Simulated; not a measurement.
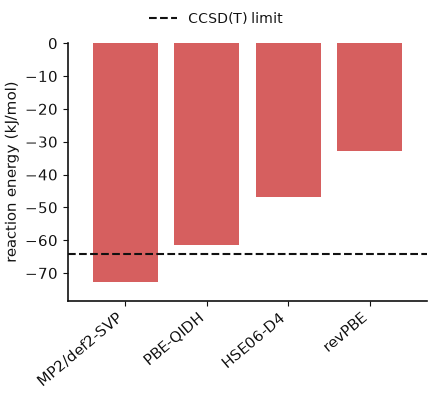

Electronic reaction energy of Si₃H₆F₂ (F[Si](F)([SiH3])[SiH3]) + CH₇GeN (C[NH][GeH3]) → CH₉GeNSi (C[N]([SiH3])[GeH3]) + Si₂H₄F₂ (F[SiH](F)[SiH3]) (SMILES in brackets) at several levels (functionals in def2-TZVPP unless a basis is named), isolated molecules at PBE0-D4 triple-zeta geometries, minima by their frequencies, no zero-point or thermal terms. The line is frozen-core CCSD(T) at the basis limit (MP2 extrapolated from triple and quadruple zeta, plus CCSD(T) less MP2 in a smaller set). PBE-QIDH holds a correlation term that converges slowly with the basis, so part of the distance to the limit is basis error. No dispersion term is added to PBE-QIDH and revPBE. The distance of MP2/def2-SVP to the limit includes basis error.

**What do zero-point energy and temperature add?**

Zero-point change −3.3 kJ/mol; at 298.15 K and 1 bar the CCSD(T) limit plus thermal terms gives an enthalpy of reaction of −69.2 and a free energy of −68.5 kJ/mol (harmonic PBE0-D4 modes, ideal gas).

**Which level comes closest to the line (CCSD(T) limit), and which misses most?**

Closest PBE-QIDH (−61.5 kJ/mol), against −64.2 kJ/mol; farthest revPBE (−32.8 kJ/mol).

Known limits of this run: no scalar relativity up to krypton; outer-core shells are correlated without core-valence functions, which makes the correlated values less sure.
